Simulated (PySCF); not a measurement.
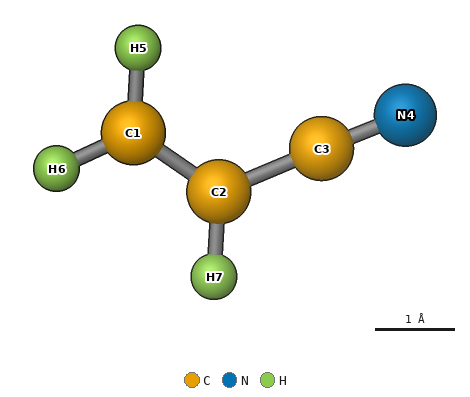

**Figure 1.** The input geometry (ball-and-stick view, seen on its broad side; atoms are numbered from 1 in the order of the input). Bond lengths as drawn: C–C 1.33 to 1.42 Å, C–H 1.08 Å and C–N 1.15 Å.

Run report: C$_{3}$H$_{3}$N, geometry relaxation (part 1 of 2)

C$_{3}$H$_{3}$N, SMILES C=CC#N, computed with HF/3-21G, RHF (PySCF 2.14.0).

The geometry comes from this level: PBE0-D4/def2-TZVP symmetrised. Figures and captions count atoms from 1; the log counts them from 0 in places.

What the program printed
```
#|     Arguments passed to driver run_optimizer():      |#
customengine              <pyscf.geomopt.geometric_solver.PySCFEngine object>
maxiter                   80
----------------------------------------------------------
Custom engine selected.
Bonds will be generated from interatomic distances less than 1.20 times sum of covalent radii
21 internal coordinates being used (instead of 21 Cartesians)
Internal coordinate system (atoms numbered from 1):
Distance 1-2
Distance 1-5
Distance 1-6
Distance 2-3
Distance 2-7
Distance 3-4
Angle 2-1-6
Angle 5-1-6
Angle 1-2-7
Angle 3-2-7
LinearAngleX 2-3-4
LinearAngleY 2-3-4
Out-of-Plane 1-2-5-6
Out-of-Plane 2-1-3-7
Dihedral 5-1-2-3
Dihedral 5-1-2-7
Dihedral 6-1-2-3
Dihedral 6-1-2-7
Translation-X 1-7
Translation-Y 1-7
Translation-Z 1-7
Rotation-A 1-7
Rotation-B 1-7
Rotation-C 1-7
<class 'geometric.internal.Distance'> : 6
<class 'geometric.internal.Angle'> : 4
<class 'geometric.internal.LinearAngle'> : 2
<class 'geometric.internal.OutOfPlane'> : 2
<class 'geometric.internal.Dihedral'> : 4
<class 'geometric.internal.TranslationX'> : 1
<class 'geometric.internal.TranslationY'> : 1
<class 'geometric.internal.TranslationZ'> : 1
<class 'geometric.internal.RotationA'> : 1
<class 'geometric.internal.RotationB'> : 1
<class 'geometric.internal.RotationC'> : 1
> ===== Optimization Info: ====
> Job type: Energy minimization
> Maximum number of optimization cycles: 80
> Initial / maximum trust radius (Angstrom): 0.100 / 0.300
> Convergence Criteria:
> Will converge when all 5 criteria are reached:
>  |Delta-E| < 1.00e-06
>  RMS-Grad  < 3.00e-04
>  Max-Grad  < 4.50e-04
>  RMS-Disp  < 1.20e-03
>  Max-Disp  < 1.80e-03
> === End Optimization Info ===

Geometry optimization cycle 1
Cartesian coordinates (Angstrom)
 Atom        New coordinates             dX        dY        dZ
   C  -0.705387   1.512610  -0.426218    0.000000  0.000000  0.000000
   C   0.207033   0.788280   0.213752    0.000000  0.000000  0.000000
   C   0.248773  -0.632820   0.143172    0.000000  0.000000 -0.000000
   N   0.300573  -1.782690   0.099722   -0.000000  0.000000  0.000000
   H  -1.469177   1.049750  -1.038958    0.000000  0.000000  0.000000
   H  -0.705047   2.592470  -0.348168    0.000000  0.000000  0.000000
   H   0.971403   1.253810   0.827092    0.000000  0.000000  0.000000

WARN: Mole.unit (angstrom) is changed to Bohr

converged SCF energy = -168.819590322489
--------------- RHF_Scanner gradients ---------------
         x                y                z
0 C    -0.0044899514     0.0030519272    -0.0031851327
1 C     0.0036903307    -0.0125840100     0.0018863313
2 C    -0.0033558486     0.0332239229    -0.0001473360
3 N     0.0022790115    -0.0314111154    -0.0005332865
4 H    -0.0054922373    -0.0045203689    -0.0044946894
5 H     0.0007509929     0.0083149541     0.0011723081
6 H     0.0066177022     0.0039246902     0.0053018053
----------------------------------------------
cycle 1: E = -168.819590322  dE = -168.82  norm(grad) = 0.0505132
Step    0 : Gradient = 1.909e-02/3.339e-02 (rms/max) Energy = -168.8195903225
Hessian Eigenvalues: 2.30000e-02 2.78362e-02 2.82708e-02 ... 4.19430e-01 5.96992e-01 1.33275e+00

Geometry optimization cycle 2
Cartesian coordinates (Angstrom)
 Atom        New coordinates             dX        dY        dZ
   C  -0.702597   1.508897  -0.424359    0.002790 -0.003713  0.001859
   C   0.199773   0.786848   0.208200   -0.007260 -0.001432 -0.005552
   C   0.254205  -0.636543   0.147012    0.005432 -0.003723  0.003840
   N   0.306960  -1.773907   0.105145    0.006387  0.008783  0.005423
   H  -1.464999   1.069492  -1.034297    0.004178  0.019742  0.004661
   H  -0.697762   2.576108  -0.343932    0.007285 -0.016362  0.004236
   H   0.952591   1.250515   0.812626   -0.018812 -0.003295 -0.014466
converged SCF energy = -168.820364080934
--------------- RHF_Scanner gradients ---------------
         x                y                z
0 C     0.0004915314     0.0000984975     0.0003801962
1 C    -0.0008554002    -0.0000330344    -0.0006466754
2 C     0.0003359205    -0.0020263561     0.0001046390
3 N     0.0001871117     0.0026391164     0.0003325788
4 H     0.0005359004     0.0008138340     0.0004665130
5 H     0.0002839713    -0.0012104404     0.0001254572
6 H    -0.0009790350    -0.0002816170    -0.0007627088
----------------------------------------------
cycle 2: E = -168.820364081  dE = -0.000773758  norm(grad) = 0.00415157
Step    1 : Displace = 1.539e-02/2.396e-02 (rms/max) Trust = 1.000e-01 (=) Grad = 1.569e-03/2.667e-03 (rms/max) E (change) = -168.8203640809 (-7.738e-04) Quality = 0.883
Hessian Eigenvalues: 2.30000e-02 2.78362e-02 2.82708e-02 ... 4.18499e-01 6.10335e-01 1.36157e+00

Geometry optimization cycle 3
Cartesian coordinates (Angstrom)
 Atom        New coordinates             dX        dY        dZ
   C  -0.697516   1.504356  -0.420842    0.005081 -0.004540  0.003517
   C   0.212765   0.797667   0.218798    0.012992  0.010819  0.010599
   C   0.246977  -0.626423   0.142262   -0.007228  0.010120 -0.004750
   N   0.280397  -1.764102   0.085733   -0.026563  0.009805 -0.019412
   H  -1.449475   1.038112  -1.024816    0.015524 -0.031380  0.009481
   H  -0.712505   2.573353  -0.355249   -0.014743 -0.002755 -0.011317
   H   0.967528   1.258447   0.824506    0.014937  0.007931  0.011881
converged SCF energy = -168.820332033774
--------------- RHF_Scanner gradients ---------------
         x                y                z
0 C    -0.0001153944    -0.0019375116    -0.0002277113
1 C     0.0014811442     0.0013526595     0.0012190365
2 C    -0.0025197192    -0.0008260853    -0.0019687001
3 N     0.0003622650     0.0020780698     0.0004238324
4 H     0.0006390325    -0.0003597514     0.0004585909
5 H     0.0001665211    -0.0004641501     0.0000941651
6 H    -0.0000138492     0.0001567691     0.0000007864
----------------------------------------------
cycle 3: E = -168.820332034  dE = 3.20472e-05  norm(grad) = 0.00508822
Step    2 : Displace = 2.363e-02/3.631e-02 (rms/max) Trust = 1.414e-01 (+) Grad = 1.923e-03/3.303e-03 (rms/max) E (change) = -168.8203320338 (+3.205e-05) Quality = -0.509
Hessian Eigenvalues: 2.30000e-02 2.78362e-02 2.82708e-02 ... 5.39673e-01 6.27071e-01 1.30127e+00

Geometry optimization cycle 4
Cartesian coordinates (Angstrom)
 Atom        New coordinates             dX        dY        dZ
   C  -0.700339   1.508991  -0.422649   -0.002823  0.004635 -0.001808
   C   0.206208   0.791957   0.213413   -0.006557 -0.005710 -0.005385
   C   0.252295  -0.632923   0.145828    0.005318 -0.006500  0.003566
   N   0.293465  -1.771492   0.095115    0.013068 -0.007390  0.009382
   H  -1.457327   1.053084  -1.029696   -0.007852  0.014972 -0.004880
   H  -0.707382   2.578507  -0.350991    0.005123  0.005154  0.004258
   H   0.961251   1.253286   0.819373   -0.006277 -0.005161 -0.005133
converged SCF energy = -168.820397806413
--------------- RHF_Scanner gradients ---------------
         x                y                z
0 C    -0.0003414439     0.0007629525    -0.0002046864
1 C     0.0003560688    -0.0005626900     0.0002277506
2 C    -0.0003112116     0.0002660052    -0.0002149089
3 N     0.0001582940    -0.0004175629     0.0000895695
4 H     0.0001519411    -0.0003843817     0.0000872390
5 H    -0.0000727338     0.0002680657    -0.0000346152
6 H     0.0000590853     0.0000676112     0.0000496514
----------------------------------------------
cycle 4: E = -168.820397806  dE = -6.57726e-05  norm(grad) = 0.00138723
Step    3 : Displace = 1.199e-02/1.767e-02 (rms/max) Trust = 1.181e-02 (-) Grad = 5.243e-04/8.606e-04 (rms/max) E (change) = -168.8203978064 (-6.577e-05) Quality = 0.921
Hessian Eigenvalues: 2.30000e-02 2.78362e-02 2.82708e-02 ... 5.19234e-01 6.96381e-01 1.31769e+00

Geometry optimization cycle 5
Cartesian coordinates (Angstrom)
 Atom        New coordinates             dX        dY        dZ
   C  -0.701337   1.506175  -0.423602   -0.000997 -0.002816 -0.000952
   C   0.205684   0.791135   0.212975   -0.000525 -0.000821 -0.000439
   C   0.254209  -0.633505   0.147235    0.001914 -0.000582  0.001407
   N   0.296082  -1.771965   0.097051    0.002617 -0.000473  0.001935
   H  -1.462446   1.060353  -1.033039   -0.005119  0.007269 -0.003343
   H  -0.703995   2.575127  -0.348697    0.003387 -0.003380  0.002293
   H   0.959974   1.254089   0.818472   -0.001277  0.000804 -0.000901
converged SCF energy = -168.820393768068
--------------- RHF_Scanner gradients ---------------
         x                y                z
0 C    -0.0001512712    -0.0010622983    -0.0001906689
1 C     0.0004742719     0.0005986807     0.0004043766
2 C    -0.0001897301     0.0002635811    -0.0001264032
3 N     0.0000862248    -0.0001200960     0.0000570180
4 H    -0.0004235988     0.0006489171    -0.0002744110
5 H     0.0001148751    -0.0002635684     0.0000671493
6 H     0.0000892284    -0.0000652161     0.0000629392
----------------------------------------------
cycle 5: E = -168.820393768  dE = 4.03835e-06  norm(grad) = 0.00169125
Step    4 : Displace = 4.617e-03/9.506e-03 (rms/max) Trust = 1.671e-02 (+) Grad = 6.392e-04/1.090e-03 (rms/max) E (change) = -168.8203937681 (+4.038e-06) Quality = -0.623
Hessian Eigenvalues: 2.30000e-02 2.78362e-02 2.82708e-02 ... 5.18653e-01 6.97007e-01 1.30732e+00

Geometry optimization cycle 6
Cartesian coordinates (Angstrom)
 Atom        New coordinates             dX        dY        dZ
   C  -0.700735   1.507503  -0.423050    0.000601  0.001328  0.000551
   C   0.205709   0.791492   0.213018    0.000025  0.000357  0.000043
   C   0.253600  -0.633214   0.146794   -0.000609  0.000291 -0.000441
   N   0.294580  -1.771612   0.095937   -0.001502  0.000353 -0.001113
   H  -1.459733   1.056708  -1.031243    0.002714 -0.003645  0.001795
   H  -0.705434   2.576665  -0.349677   -0.001440  0.001538 -0.000979
   H   0.960186   1.253868   0.818616    0.000211 -0.000221  0.000144
converged SCF energy = -168.820400505166
--------------- RHF_Scanner gradients ---------------
         x                y                z
0 C     0.0000495079    -0.0002844512     0.0000175306
1 C     0.0000155250     0.0001892542     0.0000266407
2 C    -0.0000815243    -0.0000319696    -0.0000653187
3 N     0.0000516139     0.0000607985     0.0000437152
4 H    -0.0000616170     0.0001376608    -0.0000366351
5 H     0.0000319858    -0.0000472698     0.0000199887
6 H    -0.0000054913    -0.0000240228    -0.0000059214
----------------------------------------------
cycle 6: E = -168.820400505  dE = -6.7371e-06  norm(grad) = 0.000411137
Step    5 : Displace = 2.275e-03/4.890e-03 (rms/max) Trust = 2.309e-03 (-) Grad = 1.554e-04/2.893e-04 (rms/max) E (change) = -168.8204005052 (-6.737e-06) Quality = 0.997
Hessian Eigenvalues: 2.30000e-02 2.78362e-02 2.82708e-02 ... 5.55172e-01 6.93732e-01 1.30920e+00

Geometry optimization cycle 7
Cartesian coordinates (Angstrom)
 Atom        New coordinates             dX        dY        dZ
   C  -0.700549   1.507787  -0.422894    0.000186  0.000283  0.000157
   C   0.206027   0.791729   0.213264    0.000319  0.000237  0.000246
   C   0.253551  -0.633022   0.146772   -0.000049  0.000192 -0.000022
   N   0.293621  -1.771452   0.095232   -0.000959  0.000159 -0.000705
   H  -1.458910   1.055363  -1.030727    0.000822 -0.001344  0.000516
   H  -0.706155   2.577018  -0.350176   -0.000721  0.000354 -0.000499
   H   0.960587   1.253987   0.818923    0.000401  0.000119  0.000307
converged SCF energy = -168.820400877346
--------------- RHF_Scanner gradients ---------------
         x                y                z
0 C    -0.0000328545     0.0000287506    -0.0000232269
1 C     0.0000473832    -0.0000158089     0.0000337682
2 C    -0.0000402606     0.0000098035    -0.0000288221
3 N     0.0000235683    -0.0000249478     0.0000158697
4 H    -0.0000065461    -0.0000044233    -0.0000053878
5 H    -0.0000062915     0.0000104445    -0.0000033717
6 H     0.0000150011    -0.0000038187     0.0000111707
----------------------------------------------
cycle 7: E = -168.820400877  dE = -3.72181e-07  norm(grad) = 0.000103316
```

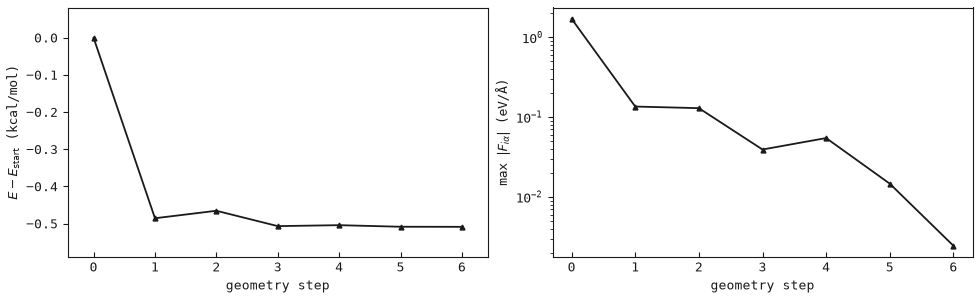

**Figure 2.** Progress of the relaxation, step by step (steps are counted from 0).

Timing: the PySCF run behind this (7 atoms in its input) took 6.9 s (wall time) on one thread of Arm Neoverse V1. The host was shared, so the time is rough.
